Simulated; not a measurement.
**Barriers and T(E) in SiC/Mg**

Is SiC/Mg a contact for electrons or for holes? The semiconductor is SiC zinc blende(111), undoped, with its far face capped by hydrogen, and the metal is Mg hcp(0001), in direct contact. After relaxation the nearest pair at the metal is Mg–Si at 3.00 Å, at a slant. The common net has a side of 3.097 Å, which strains the semiconductor by +0.0 % and the metal by -2.9 %, against typed lattice constants near PBE's. The first steps treat the bulk crystals alone.

Method: PBE DFT, plane waves, PAW files, in the first sound run; inputs show where later runs differ.

**1. Starting point**

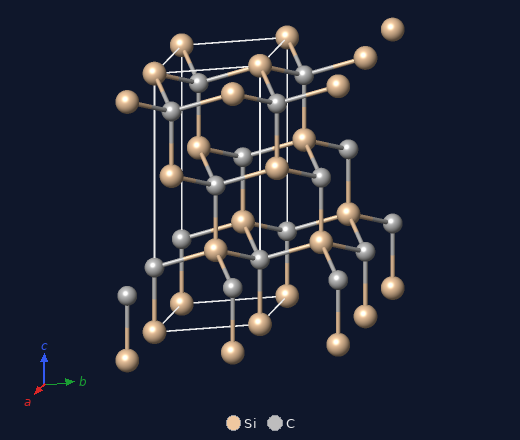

Start, viewed slightly off an axis; silicon light orange, carbon light grey. 2×2×1 cells are drawn. Bonds to atoms that aren't drawn are left out. Some periodic images of atoms are drawn too.

**2. Layer spacing of the electrode, 6 atoms, electrode SiC zinc blende(111)**

The electrode is held to the junction's net and relaxed along the normal; its spacing is used for the ideal lead layers.

The input, input.yaml:

```yaml
crystal:
  lattice:
    - [3.097, 0.0, 0.0]
    - [-1.5485, 2.6820806755, 0.0]
    - [0.0, 0.0, 7.5866014998]
  atoms:
    - { symbol: Si, position: [0.0, 0.0, 0.0] }
    - { symbol: C, position: [0.0, 0.0, 0.25] }
    - { symbol: Si, position: [0.3333333333, 0.6666666667, 0.3333333333] }
    - { symbol: C, position: [0.3333333333, 0.6666666667, 0.5833333333] }
    - { symbol: Si, position: [0.6666666667, 0.3333333333, 0.6666666667] }
    - { symbol: C, position: [0.6666666667, 0.3333333333, 0.9166666667] }
kpoints:
  mp_grid: { grid: [12, 12, 4] }
scf:
  occupations: { method: fermi_dirac, width: 0.1 }
  max_iter: 150
hamiltonian:
  xc: pbe
relax:
  f_tol: 0.01
  max_steps: 40
  cell: { fix: [a, b, angles] }
```

Started as:

```
> dft run input.yaml --threads 4 --pin off --max-ram 10240MiB --backend cpu --events-out ev --progress --plain --runs-dir out
```

Numbers of over 12 decimals in the logs are rounded to 6 here.

The program printed:

```text
Engine: dft, aarch64-unknown-linux-gnu
Pseudopotentials: kind: paw
Pseudopotential: Si, paw, valence charge 4, recommended cutoff 420 eV (normal), Si.paw
Pseudopotential: C, paw, valence charge 4, recommended cutoff 420 eV (normal), C.paw
Functional definition: PBE
  parameter kappa = 0.804
  parameter beta = 0.066725
  exchange = pbe_x(kappa = kappa, mu = beta*pi^2/3)
  correlation = pbe_c(beta = beta)
Crystal: 6 atoms, lattice volume = 63.017 Å³
Basis set: ecut = 420 eV, 1225 PW (Γ), exchange–correlation on 48×48×108 points (8 copies of the dense FFT grid, shifted against one another)
Bands: 18, of which v1, the nominal top of the filled ones, is band 12 counted from 1 (11 counted from 0)
Symmetry: 18 space group operations
Space group: R3m (ITA 160), of the structure as read, at distance tolerance 4.0e-5 Å
k-points: 69 of 576 (time reversal used)
Non-local potential: Si, projectors of the file, l = 0: 2, l = 1: 2, l = 2: 2
Non-local potential: C, projectors of the file, l = 0: 2, l = 1: 2, l = 2: 1
PAW form: soft (Blöchl's): semilocal exchange-correlation on the pseudo side does not see the compensation charge
PAW one-centre angular grid: Si, 110 points (default); XC on 64 Gauss nodes
PAW one-centre angular grid: C, 110 points (default); XC on 64 Gauss nodes
Initial density: superposition of atomic densities (neutral atoms: chi_scale 0, normalization atom), corrected by the library's trained network
Initial wavefunctions: pseudopotential atomic-orbital guess
Functional: x = pbe(κ = 0.804, μ = 0.219515), c = pbe(β = 0.066725)
SCF iter   1: F=—  HF=-2661.480583 eV  |F-HF|=—  |Δ(HF+E_count)|=         —  Δρ=2.38e-3  dr2=3.80e-3  ethr=1.77e-3  ⟨swp⟩=5.7  Hψ=7146  notcnv=0
preconditioner: auto → none  [insulator: Δε(μ)=1.348 eV  Ē_g=11.854 eV  σ=0.100 eV  W_gap=1.00  n_scr=4 (ndim 8)  ℏωp=22.9 eV  f_vac=0.000  D(μ)=0.00/eV (n_scr^D=0)  ε∞_Penn≈4.7]
SCF iter   2: F=—  HF=-2661.480514 eV  |F-HF|=—  |Δ(HF+E_count)|=   6.86e-5  Δρ=5.54e-4  dr2=5.85e-5  ethr=1.58e-5  ⟨swp⟩=2.3  Hψ=2590  notcnv=0
SCF iter   3: F=—  HF=-2661.480679 eV  |F-HF|=—  |Δ(HF+E_count)|=   1.65e-4  Δρ=2.58e-4  dr2=1.20e-5  ethr=2.44e-7  ⟨swp⟩=2.8  Hψ=1980  notcnv=0
iter 4 did not close the SCF: its close was put off for the readings that it lacked (scf_convergence_deferred on its scf_iter line)
SCF iter   4: F=-2661.480725 eV  HF=-2661.480725 eV  |F-HF|=1.88e-7  |Δ(HF+E_count)|=   4.61e-5  Δρ=1.36e-5  dr2=5.17e-8  ethr=5.01e-8  ⟨swp⟩=2.0  Hψ=1946  notcnv=0
iter 5 did not close the SCF: its close was put off for the readings that it lacked (scf_convergence_deferred on its scf_iter line)
SCF iter   5: F=-2661.480725 eV  HF=-2661.480725 eV  |F-HF|=7.41e-10  |Δ(HF+E_count)|=   2.12e-7  Δρ=1.49e-6  dr2=9.24e-10  ethr=2.16e-10  ⟨swp⟩=2.0  Hψ=1968  notcnv=0
SCF iter   6: F=-2661.480725 eV  HF=-2661.480725 eV  |F-HF|=3.09e-11  |Δ(HF+E_count)|=  8.72e-10  Δρ=2.40e-7  dr2=2.16e-11  ethr=3.85e-12  ⟨swp⟩=1.4  Hψ=3467  notcnv=0
SCF 1 converged in 6 iterations: F = -2661.480725 eV  dr2 = 2.16e-11
  greatest PAW one-centre occupation: 0.643 electrons in one spin orbital (limit 2), on the C atom at site 5 (counted from 0), in its partial waves of l = 0
relax step   1: F+E_penalty+E_count = -2661.48072521 eV  Δ(F+E_penalty+E_count) = +0.000e0 eV  max|allowed force component| = 6.019e-4 eV/Å  Δτ_max = 0.0000 Å  P = -0.028 GPa  Ω = 63.017 Å³  fix = [a, b, alpha, beta, gamma]  reactions: a -0.015, b -0.015 GPa  (6 SCF iters, dr2 threshold 1.00e-7 eV, accepted)
Crystal: 6 atoms, lattice volume = 63.013 Å³
Initial density: handed on by an earlier stage of this run
Initial wavefunctions: those handed on with the density
iter 1 solved again at ethr=1.37e-9 eV; its pass at ethr=3.10e-3 eV (dr2=3.29e-7 eV) is discarded
SCF iter   1: F=—  HF=-2661.480711 eV  |F-HF|=—  |Δ(HF+E_count)|=         —  Δρ=2.20e-5  dr2=3.34e-7  ethr=1.37e-9  ⟨swp⟩=2.7  Hψ=6870  notcnv=0
preconditioner: auto → none  [insulator: Δε(μ)=1.373 eV  Ē_g=11.864 eV  σ=0.100 eV  W_gap=1.00  n_scr=4 (ndim 8)  ℏωp=22.9 eV  f_vac=0.000  D(μ)=0.00/eV (n_scr^D=0)  ε∞_Penn≈4.7]
SCF iter   2: F=—  HF=-2661.480735 eV  |F-HF|=—  |Δ(HF+E_count)|=   2.39e-5  Δρ=5.92e-6  dr2=1.72e-8  ethr=1.37e-9  ⟨swp⟩=2.0  Hψ=2070  notcnv=0
iter 3 did not close the SCF: its close was put off for the readings that it lacked (scf_convergence_deferred on its scf_iter line)
SCF iter   3: F=-2661.480735 eV  HF=-2661.480735 eV  |F-HF|=8.64e-11  |Δ(HF+E_count)|=   4.45e-9  Δρ=1.91e-6  dr2=1.30e-9  ethr=7.19e-11  ⟨swp⟩=2.1  Hψ=2054  notcnv=0
iter 4 did not close the SCF: its close was put off for the readings that it lacked (scf_convergence_deferred on its scf_iter line)
SCF iter   4: F=-2661.480735 eV  HF=-2661.480735 eV  |F-HF|=1.64e-11  |Δ(HF+E_count)|=  2.50e-11  Δρ=3.09e-7  dr2=2.37e-11  ethr=5.40e-12  ⟨swp⟩=2.0  Hψ=2072  notcnv=0
iter 5 did not close the SCF: its close was put off for the readings that it lacked (scf_convergence_deferred on its scf_iter line)
SCF iter   5: F=-2661.480735 eV  HF=-2661.480735 eV  |F-HF|=9.09e-13  |Δ(HF+E_count)|=  1.86e-11  Δρ=2.91e-8  dr2=3.26e-13  ethr=1.00e-12  ⟨swp⟩=1.0  Hψ=1242  notcnv=0
iter 6 did not close the SCF: its close was put off for the readings that it lacked (scf_convergence_deferred on its scf_iter line)
SCF iter   6: F=-2661.480735 eV  HF=-2661.480735 eV  |F-HF|=4.55e-13  |Δ(HF+E_count)|=  4.55e-13  Δρ=5.73e-9  dr2=1.10e-14  ethr=1.00e-12  ⟨swp⟩=1.0  Hψ=1242  notcnv=0
SCF iter   7: F=-2661.480735 eV  HF=-2661.480735 eV  |F-HF|=0.00e0  |Δ(HF+E_count)|=  1.36e-12  Δρ=1.24e-9  dr2=7.56e-16  ethr=1.00e-12  ⟨swp⟩=1.0  Hψ=2760  notcnv=0
SCF 2 converged in 7 iterations: F = -2661.480735 eV  dr2 = 7.56e-16
relax step   2: F+E_penalty+E_count = -2661.48073472 eV  Δ(F+E_penalty+E_count) = -9.504e-6 eV  max|allowed force component| = 1.022e-3 eV/Å  Δτ_max = 0.0000 Å  P = -0.011 GPa  Ω = 63.013 Å³  energy of the carried Pulay correction = +8.637e-6 eV  fix = [a, b, alpha, beta, gamma]  reactions: a -0.010, b -0.010 GPa  (7 SCF iters, dr2 threshold 7.10e-9 eV, accepted)
Initial wavefunctions: pseudopotential atomic-orbital guess (no wavefunctions were taken with the density)
iter 1 solved again at ethr=7.88e-8 eV; its pass at ethr=3.10e-3 eV (dr2=1.89e-5 eV) is discarded
SCF iter   1: F=—  HF=-2661.480711 eV  |F-HF|=—  |Δ(HF+E_count)|=         —  Δρ=4.10e-6  dr2=4.73e-9  ethr=7.88e-8  ⟨swp⟩=3.0  Hψ=10492  notcnv=0
eigensolver tolerance schedule: the retry pair's looser diagonalisation over-reported the residual by 3996.91 of it (diagonalisation noise at 0.11 of the residual, at the tolerance the schedule requests for it); recorded, not acted on — ethr = c·dr2/N_el stays at c = 1.0e-1
SCF iter   2: F=—  HF=-2661.480735 eV  |F-HF|=—  |Δ(HF+E_count)|=   2.40e-5  Δρ=2.24e-6  dr2=1.79e-9  ethr=1.97e-11  ⟨swp⟩=3.0  Hψ=2815  notcnv=0
SCF iter   3: F=—  HF=-2661.480735 eV  |F-HF|=—  |Δ(HF+E_count)|=  2.13e-10  Δρ=1.44e-6  dr2=6.54e-10  ethr=7.44e-12  ⟨swp⟩=1.0  Hψ=1242  notcnv=0
SCF iter   4: F=—  HF=-2661.480735 eV  |F-HF|=—  |Δ(HF+E_count)|=  4.27e-11  Δρ=9.20e-7  dr2=2.44e-10  ethr=2.73e-12  ⟨swp⟩=1.0  Hψ=1242  notcnv=0
SCF iter   5: F=—  HF=-2661.480735 eV  |F-HF|=—  |Δ(HF+E_count)|=  1.82e-12  Δρ=7.00e-7  dr2=1.37e-10  ethr=1.02e-12  ⟨swp⟩=1.0  Hψ=1242  notcnv=0
SCF iter   6: F=—  HF=-2661.480735 eV  |F-HF|=—  |Δ(HF+E_count)|=  9.09e-13  Δρ=5.39e-7  dr2=8.16e-11  ethr=1.00e-12  ⟨swp⟩=1.0  Hψ=1242  notcnv=0
iter 7 did not close the SCF: its close was put off for the readings that it lacked (scf_convergence_deferred on its scf_iter line)
SCF iter   7: F=-2661.480735 eV  HF=-2661.480735 eV  |F-HF|=1.82e-12  |Δ(HF+E_count)|=  9.09e-13  Δρ=2.86e-7  dr2=2.31e-11  ethr=1.00e-12  ⟨swp⟩=1.0  Hψ=1242  notcnv=0
iter 8 did not close the SCF: its close was put off for the readings that it lacked (scf_convergence_deferred on its scf_iter line)
SCF iter   8: F=-2661.480735 eV  HF=-2661.480735 eV  |F-HF|=4.55e-13  |Δ(HF+E_count)|=  9.09e-13  Δρ=1.04e-7  dr2=3.04e-12  ethr=1.00e-12  ⟨swp⟩=1.0  Hψ=1242  notcnv=0
iter 9 did not close the SCF: its close was put off for the readings that it lacked (scf_convergence_deferred on its scf_iter line)
SCF iter   9: F=-2661.480735 eV  HF=-2661.480735 eV  |F-HF|=4.55e-13  |Δ(HF+E_count)|=  9.09e-13  Δρ=3.64e-8  dr2=3.63e-13  ethr=1.00e-12  ⟨swp⟩=1.0  Hψ=1242  notcnv=0
iter 10 did not close the SCF: its close was put off for the readings that it lacked (scf_convergence_deferred on its scf_iter line)
SCF iter  10: F=-2661.480735 eV  HF=-2661.480735 eV  |F-HF|=1.36e-12  |Δ(HF+E_count)|=  4.55e-13  Δρ=3.81e-10  dr2=8.67e-17  ethr=1.00e-12  ⟨swp⟩=1.0  Hψ=1242  notcnv=0
SCF iter  11: F=-2661.480735 eV  HF=-2661.480735 eV  |F-HF|=9.09e-13  |Δ(HF+E_count)|=  9.09e-13  Δρ=4.02e-10  dr2=8.26e-17  ethr=1.00e-12  ⟨swp⟩=1.0  Hψ=2766  notcnv=0
SCF 3 converged in 11 iterations: F = -2661.480735 eV  dr2 = 8.26e-17
relax step   3: F+E_penalty+E_count = -2661.48073472 eV  Δ(F+E_penalty+E_count) = +2.274e-12 eV  max|allowed force component| = 1.022e-3 eV/Å  Δτ_max = 0.0000 Å  P = -0.012 GPa  Ω = 63.013 Å³  fix = [a, b, alpha, beta, gamma]  reactions: a -0.011, b -0.011 GPa  stress off target by 1.37e-2 GPa on what of the cell is left free  SCF on the basis re-selected at this cell (its energy is not comparable with the rows above)  (11 SCF iters)
basis re-selected at this cell: Δ(F+E_penalty+E_count) = +2.274e-12 eV, ΔP = -0.000 GPa vs the last step (what re-selecting the basis moved, of the pressure what is left beyond the Pulay correction that the steps carried, after the strain that the cell walked since its last selection, with what the two solves' SCF thresholds leave and, on support functions, any second-order correction that the steps lacked; it is no  [...]
SCF converged after 11 iterations
Free energy (F): -2661.480735 eV
Harris-Foulkes:  -2661.480735 eV  (|F-HF|=9.09e-13)
Internal energy: -2661.480680 eV  (E = F + TS)
E sigma→0 (E₀):  -2661.480708 eV
Entropy (-TS):   -0.000054 eV (-0.009 meV/atom)
Fermi energy:    10.071551 eV
--- Per-component energies (eV) ---
  E_band       = 82.509951
  E_kinetic    = 404.742827
  E_local      = -315.956988  (includes V_loc(G=0)·N_el)
  E_nonlocal   = 154.990211
  E_hartree    = 96.611039
  E_xc         = -315.708293
  E_vxc        = -327.066085  (∫ρ·V_xc dr)
  E_paw        = -1836.062422  (= ΣΔE_a)
  E_vpaw       = -27.422126  (= ΣTr[D̂ρ^β])
  E_aug_tail   = 0.000034  (compensation charges beyond the density's cutoff)
  E_ewald      = -850.097088
  E_smearing   = -0.000054  (= −TS)
  E_closure    = 0.000000  (closes the sum)
  Σ components = -2661.480735   (vs F -2661.480735, Δ=0.00e0)
--- Forces (eV/Å), atoms counted from 1 ---
  atom   1  Si    -0.00000000     0.00000000     0.00102225
  atom   2  C      0.00000000    -0.00000000    -0.00102214
  atom   3  Si    -0.00000000     0.00000000     0.00102225
  atom   4  C      0.00000000    -0.00000000    -0.00102214
  atom   5  Si    -0.00000000     0.00000000     0.00102225
  atom   6  C      0.00000000    -0.00000000    -0.00102214
  max |Σ_I F_I| component: 3.54e-7 eV/Å
--- Stress (GPa, compression-positive) ---
       -0.010601       0.000000      -0.000000
        0.000000      -0.010601      -0.000000
       -0.000000      -0.000000      -0.013740
  P = ⅓ Tr σ = -0.0116 GPa (-0.116 kbar)
--- Relaxed structure (2 steps of the walk, 2 accepted, 1 SCFs on fresh bases) ---
  F+E_penalty+E_count = -2661.48073472 eV   max|allowed force component| = 1.022e-3 eV/Å   (the final SCF, on the basis selected at the relaxed cell)
  cell:  # Å, volume = 63.0125 Å³
    - [3.097000, 0, 0]
    - [-1.548500, 2.682081, 0]
    - [0, 0, 7.586017]
  atoms:
    - { symbol: Si, position: [0, 0, -3.873759538431512e-6] }
    - { symbol: C, position: [0, 0, 0.250004] }
    - { symbol: Si, position: [0.333333, 0.666667, 0.333329] }
    - { symbol: C, position: [0.333333, 0.666667, 0.583337] }
    - { symbol: Si, position: [0.666667, 0.333333, 0.666663] }
    - { symbol: C, position: [0.666667, 0.333333, 0.916671] }
```

Elapsed: 6.5 s, on 4 threads of Arm Neoverse V1, shared host; peak memory 0.43 GiB.

Little changed from the start: no atom moved by 0.005 Å and no cell edge by 0.1 %.

This step gave:

| Property | Result |
| --- | --- |
| free energy | -2661.4807 eV |
| Fermi energy | 10.07 eV |
| pressure | -0.01165 GPa |

**3. The strained electrode, 2 atoms, electrode Mg hcp(0001)**

System of this step: Mg. The structure is hexagonal, space group P6_3/mmc (No. 194). The conventional cell has a = 3.097 Å, b = 3.097 Å, c = 5.296 Å, α = 90.00°, β = 90.00°, γ = 120.00°. Nearest to Mg lie 12 Mg at 3.10 to 3.20 Å.

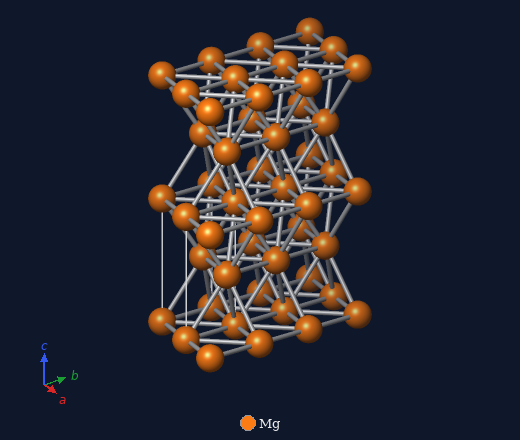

The cell of this step (magnesium orange). 2×3×2 cells are drawn. Some periodic images of atoms are drawn too.

The electrode is held to the junction's net and relaxed along the normal; its spacing is used for the ideal lead layers.

input.yaml, the sections that differ from step 2:

```yaml
crystal:
  lattice:
    - [3.097, 0.0, 0.0]
    - [-1.5485, 2.6820806755, 0.0]
    - [0.0, 0.0, 5.295915047]
  atoms:
    - { symbol: Mg, position: [0.0, 0.0, 0.0] }
    - { symbol: Mg, position: [0.3333333333, 0.6666666667, 0.5] }
kpoints:
  mp_grid: { grid: [12, 12, 6] }
# scf, hamiltonian, relax: as in step 2
```

The program printed:

```text
[...]
Crystal: 2 atoms, lattice volume = 43.990 Å³
Basis set: ecut = 420 eV, 869 PW (Γ), exchange–correlation on 48×48×72 points (8 copies of the dense FFT grid, shifted against one another)
Bands: 14, of which v1, the nominal top of the filled ones, is band 10 counted from 1 (9 counted from 0)
Symmetry: 24 space group operations
[...]
k-points: 76 of 864
[...]
SCF iter   1: F=—  HF=-3847.588999 eV  |F-HF|=—  |Δ(HF+E_count)|=         —  Δρ=7.49e-4  dr2=2.72e-4  ethr=1.77e-3  ⟨swp⟩=5.1  Hψ=5342  notcnv=0
[...]
SCF iter   6: F=-3847.588725 eV  HF=-3847.588725 eV  |F-HF|=2.05e-9  |Δ(HF+E_count)|=   9.72e-8  Δρ=4.10e-6  dr2=7.23e-9  ethr=5.00e-10  ⟨swp⟩=4.0  Hψ=3081  notcnv=0
SCF 1 converged in 6 iterations: F = -3847.588725 eV  dr2 = 7.23e-9
[...]
relax step   1: F+E_penalty+E_count = -3847.58872482 eV  Δ(F+E_penalty+E_count) = +0.000e0 eV  max|allowed force component| = 4.395e-17 eV/Å  Δτ_max = 0.0000 Å  P = +1.878 GPa  Ω = 43.990 Å³  fix = [a, b, alpha, beta, gamma]  reactions: a +3.189, b +3.189 GPa  (6 SCF iters, dr2 threshold 1.00e-7 eV, accepted)
Crystal: 2 atoms, lattice volume = 43.678 Å³
[...]
SCF iter   3: F=-3847.589847 eV  HF=-3847.589848 eV  |F-HF|=9.68e-8  |Δ(HF+E_count)|=   3.72e-6  Δρ=2.01e-5  dr2=1.94e-7  ethr=1.00e-9  ⟨swp⟩=4.0  Hψ=4134  notcnv=0
SCF 2 converged in 3 iterations: F = -3847.589847 eV  dr2 = 1.94e-7
relax step   2: F+E_penalty+E_count = -3847.58984748 eV  Δ(F+E_penalty+E_count) = -1.123e-3 eV  max|allowed force component| = 1.110e-16 eV/Å  Δτ_max = 0.0000 Å  P = +2.137 GPa  Ω = 43.678 Å³  energy of the carried Pulay correction = +6.835e-6 eV  fix = [a, b, alpha, beta, gamma]  reactions: a +3.399, b +3.399 GPa  (3 SCF iters, dr2 threshold 2.00e-7 eV, accepted)
Crystal: 2 atoms, lattice volume = 43.340 Å³
[...]
SCF iter   3: F=-3847.590171 eV  HF=-3847.590171 eV  |F-HF|=5.49e-10  |Δ(HF+E_count)|=   2.22e-6  Δρ=3.34e-6  dr2=4.03e-9  ethr=1.00e-9  ⟨swp⟩=4.0  Hψ=4136  notcnv=0
SCF 3 converged in 3 iterations: F = -3847.590171 eV  dr2 = 4.03e-9
relax step   3: F+E_penalty+E_count = -3847.59017092 eV  Δ(F+E_penalty+E_count) = -3.234e-4 eV  max|allowed force component| = 4.857e-17 eV/Å  Δτ_max = 0.0000 Å  P = +2.436 GPa  Ω = 43.340 Å³  energy of the carried Pulay correction = +1.430e-5 eV  fix = [a, b, alpha, beta, gamma]  reactions: a +3.599, b +3.599 GPa  (3 SCF iters, dr2 threshold 2.00e-7 eV, accepted)
[...]
relax step   4: F+E_penalty+E_count = -3847.59019230 eV  Δ(F+E_penalty+E_count) = -2.138e-5 eV  max|allowed force component| = 3.701e-17 eV/Å  Δτ_max = 0.0000 Å  P = +2.378 GPa  Ω = 43.404 Å³  energy of the carried Pulay correction = +1.288e-5 eV  fix = [a, b, alpha, beta, gamma]  reactions: a +3.564, b +3.564 GPa  (3 SCF iters, dr2 threshold 2.99e-8 eV, accepted)
[...]
SCF iter   4: F=-3847.590180 eV  HF=-3847.590180 eV  |F-HF|=9.09e-13  |Δ(HF+E_count)|=  1.54e-10  Δρ=7.23e-8  dr2=6.55e-13  ethr=1.00e-12  ⟨swp⟩=5.2  Hψ=3906  notcnv=0
SCF 5 converged in 4 iterations: F = -3847.590180 eV  dr2 = 6.55e-13
relax step   5: F+E_penalty+E_count = -3847.59017958 eV  Δ(F+E_penalty+E_count) = +1.272e-5 eV  max|allowed force component| = 4.626e-17 eV/Å  Δτ_max = 0.0000 Å  P = +2.378 GPa  Ω = 43.404 Å³  fix = [a, b, alpha, beta, gamma]  reactions: a +3.564, b +3.564 GPa  stress off target by 5.38e-3 GPa on what of the cell is left free  SCF on the basis re-selected at this cell (its energy is not comparable with the rows above)  (4 SCF iters)
[...]
SCF converged after 4 iterations
Free energy (F): -3847.590180 eV
[...]
Internal energy: -3847.561008 eV  (E = F + TS)
E sigma→0 (E₀):  -3847.575594 eV
Entropy (-TS):   -0.029172 eV (-14.586 meV/atom)
Fermi energy:    6.125228 eV
[...]
--- Stress (GPa, compression-positive) ---
        3.563745      -0.000000       0.000000
        0.000000       3.563745      -0.000000
        0.000000      -0.000000       0.005380
  P = ⅓ Tr σ = 2.3776 GPa (23.776 kbar)
--- Relaxed structure (4 steps of the walk, 4 accepted, 1 SCFs on fresh bases) ---
[...]
cell:  # Å, volume = 43.4040 Å³
    - [3.097000, 0, 0]
    - [-1.548500, 2.682081, 0]
    - [0, 0, 5.225364]
  atoms:
    - { symbol: Mg, position: [9.251858539620026e-18, -5.088522196306342e-17, 0] }
    - { symbol: Mg, position: [0.333333, 0.666667, 0.5] }
```

It took 2.5 s on 4 threads; peak memory 0.32 GiB.

Relaxation path:

| step | energy less that of the first step (eV) | largest force component (eV/Å) | pressure (GPa) | volume (Å³) |
| --- | --- | --- | --- | --- |
| 1 | 0.0000 | 0.0000 | 1.88 | 43.99 |
| 2 | -0.0011 | 0.0000 | 2.14 | 43.68 |
| 3 | -0.0014 | 0.0000 | 2.44 | 43.34 |
| 4 | -0.0015 | 0.0000 | 2.38 | 43.40 |
| 5* | -0.0015 | 0.0000 | 2.38 | 43.40 |

Relaxation steps marked * repeat the geometry before them on a plane-wave basis chosen anew for their cell, so energy and pressure can jump there.

Forces are held to the 24 operations that the run works with; a distortion that breaks them can't arise in this run.

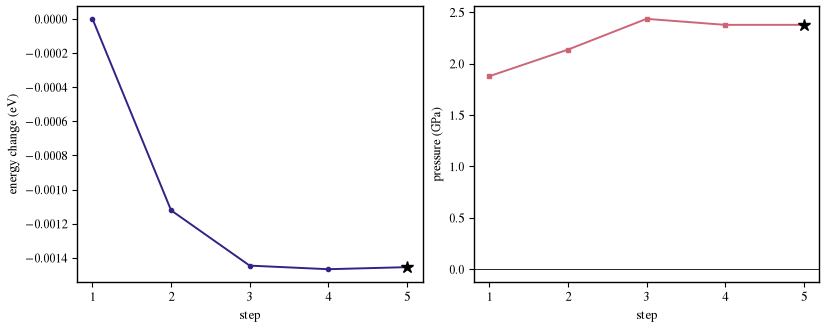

Energy and pressure along the relaxation. Stars mark steps on a basis chosen anew.

| conventional cell, symmetrised | before | after | change |
| --- | --- | --- | --- |
| a (Å) | 3.097 | 3.097 | -0.0 % |
| b (Å) | 3.097 | 3.097 | -0.0 % |
| c (Å) | 5.296 | 5.225 | -1.3 % |
| volume (Å³/atom) | 22.00 | 21.70 | -1.3 % |

The relaxed structure:

```
Mg
1.0
     3.09700    0.00000    0.00000
    -1.54850    2.68208    0.00000
     0.00000    0.00000    5.22536
Mg
2
Direct
  0.00000 0.00000 0.00000
  0.33333 0.66667 0.50000
```

Numbers from this step:

```
free energy  : -3847.5902 eV
Fermi energy : 6.125 eV
pressure     : 2.378 GPa
```

(Part 1 of 5 ends here.)

[Logs are printed without paths, hosts, clocks, repeated set-up lines and the standing remarks that a program may print on its own settings, such as how far it seeks lower states.]

[Hosts, paths, dates, database ids (printed as entryN), source tags and the programs' standing remarks are cut or masked in the printed files.]
